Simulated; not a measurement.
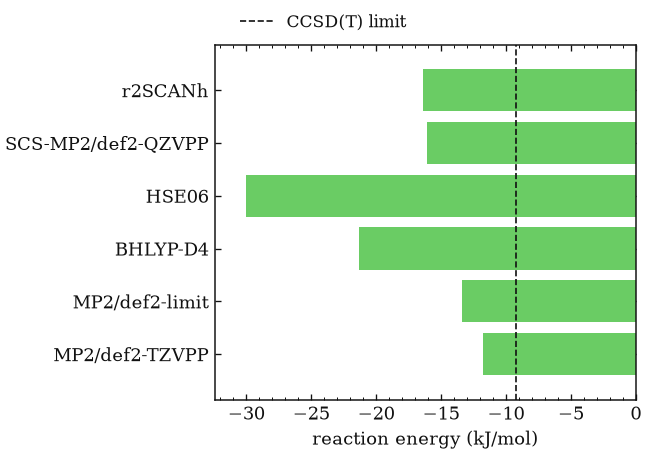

Electronic reaction energy of CH₄Cl₂OSn (C[O][SnH]([Cl])[Cl]) → SnCl₂ ([Cl][Sn][Cl]) [singlet] + CH₄O (CO) (SMILES in brackets) at several levels (functionals in def2-TZVPP unless a basis is named), isolated molecules at PBE0-D4 triple-zeta geometries, minima by their frequencies, no zero-point or thermal terms. The line is frozen-core CCSD(T) at the basis limit (MP2 extrapolated from triple and quadruple zeta, plus CCSD(T) less MP2 in a smaller set). No dispersion term is added to r2SCANh and HSE06. The distance of SCS-MP2/def2-QZVPP and MP2/def2-TZVPP to the limit includes basis error. Core potentials past Kr.

What do zero-point energy and temperature add?

Answer. Zero-point change 5.9 kJ/mol; at 298.15 K and 1 bar the CCSD(T) limit plus thermal terms gives an enthalpy of reaction of −2.4 and a free energy of −47.6 kJ/mol (harmonic PBE0-D4 modes, ideal gas).

Give the values.

Answer.
| level | kJ/mol | less CCSD(T) limit |
| --- | --- | --- |
| r2SCANh | −16.4 | −7.1 |
| SCS-MP2/def2-QZVPP | −16.1 | −6.9 |
| HSE06 | −30.0 | −20.8 |
| BHLYP-D4 | −21.3 | −12.0 |
| MP2/def2-limit | −13.4 | −4.1 |
| MP2/def2-TZVPP | −11.8 | −2.5 |
| CCSD(T) limit | −9.3 | 0.0 |

Note: outer-core shells are correlated without core-valence functions, which makes the correlated values less sure; spin-orbit coupling is left out, and with Sn it can shift these values; one conformer of each flexible molecule.
